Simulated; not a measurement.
## Electronic structure of Sc2SnSe5 in real space

Input

```
crystal:
  lattice:
    - [3.9151504884, 0.0, 0.0]
    - [-1.9575752442, 3.3906197826, 0.0]
    - [0.0, 0.0, 17.6289346134]
  atoms:
    - { symbol: Sc, position: [0.6666666667, 0.3333333333, 0.3976618048] }
    - { symbol: Sc, position: [0.3333333333, 0.6666666667, 0.6023381952] }
    - { symbol: Sn, position: [0.0, 0.0, 0.0] }
    - { symbol: Se, position: [0.6666666667, 0.3333333333, 0.0912584121] }
    - { symbol: Se, position: [0.3333333333, 0.6666666667, 0.9087415879] }
    - { symbol: Se, position: [0.3333333333, 0.6666666667, 0.3204107485] }
    - { symbol: Se, position: [0.6666666667, 0.3333333333, 0.6795892515] }
    - { symbol: Se, position: [0.0, 0.0, 0.5] }
basis:
  ecutwfc: 420
kpoints:
  mp_grid: { grid: [12, 12, 2] }
hamiltonian:
  xc: pbe
scf:
  occupations: { method: gaussian, width: 0.02 }
output:
  forces: true
  stress: true
  eigenvalues: true
  write_density: true
  write_potential: true
  elf: true
  volumetric_format: npy
relax:
  adjacent_minimum: "off"
  f_tol: 0.01
  max_steps: 30
  cell: { stress_tol: 0.1, fix: [volume] }
```

Launched as:

```sh
dft run input.yaml --threads 1 --pin off --max-ram 2560MiB --backend cpu --events-out ev --progress --plain --runs-dir out
```

Below, planes, directions and counts refer to the conventional cell (a = 3.88 Å, b = 3.88 Å, c = 17.97 Å, α = 90.00°, β = 90.00°, γ = 120.00°).

The fields are those of the run's last geometry, not of the input's.

Space group P-3m1; a generated structure, not necessarily the stable one; changed on purpose from its base cell (volume × 1.03, shape and atoms relaxed).

Method: DFT PBE, scalar-relativistic, plane waves, PAW.

The density is the valence pseudo-density of a PAW calculation; it isn't the true density close to the nuclei.

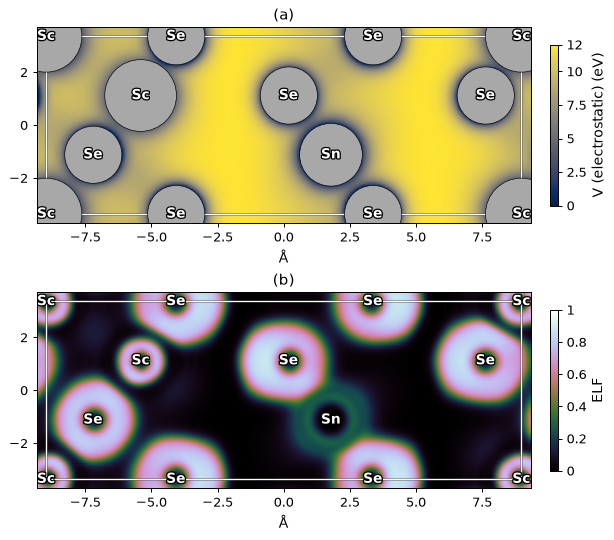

Figure 1. (a) electrostatic potential energy of an electron; (b) electron localisation function on the (110) plane of the conventional cell. Grey discs cover the atomic cores in the potential map.

**What does the map show?**

The plane passes through Sc, Sn and Se nuclei.
Sc–Se (2.61 Å): the ELF is about 0.55 at the midpoint.
Sn–Se (2.75 Å): the ELF is about 0.60 at the midpoint.
Sc–Se (2.87 Å): the ELF is about 0.45 at the midpoint.
The ELF also peaks beside Se, away from the bonds: lone-pair regions.
The features right at Sc lie inside the PAW spheres, where the map follows smoothed inner orbitals and isn't to be read closely.
Outside the cores the potential energy rises away from the atoms and is highest about 2.7 Å from the nearest atoms; its zero is arbitrary.

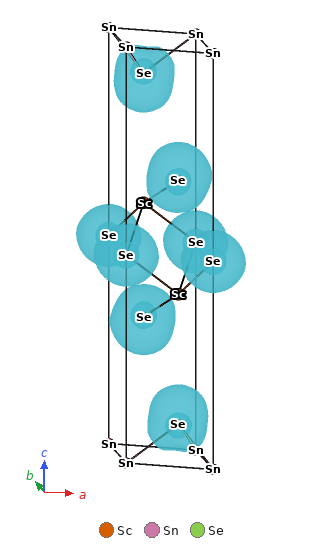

Figure 2. Isosurface of the ELF at 0.65 (cyan), seen slightly off an axis. Core shells and regions of very low density are left out. Sticks mark near contacts.

**What do the ELF domains correspond to?**

At this value the surface marks out two regions on Se in which the atom's valence shell and bonds are merged and three regions wrapped around Se (the valence shell of each), counted in one cell of 8 atoms. Regions shared between cells count once.

**Metal or insulator at this level of theory?**

It is gapped, with a Kohn–Sham gap of 0.80 eV on the k-point mesh (the band edges may lie off the mesh, which would make the gap smaller).

The PBE fixed-volume relaxation behind this (8 atoms in its input) needed 2.2 min of wall time on one thread of Intel Xeon 6975P-C (Granite Rapids), with a peak memory of 0.84 GiB. The host was shared, and the program was a development build.
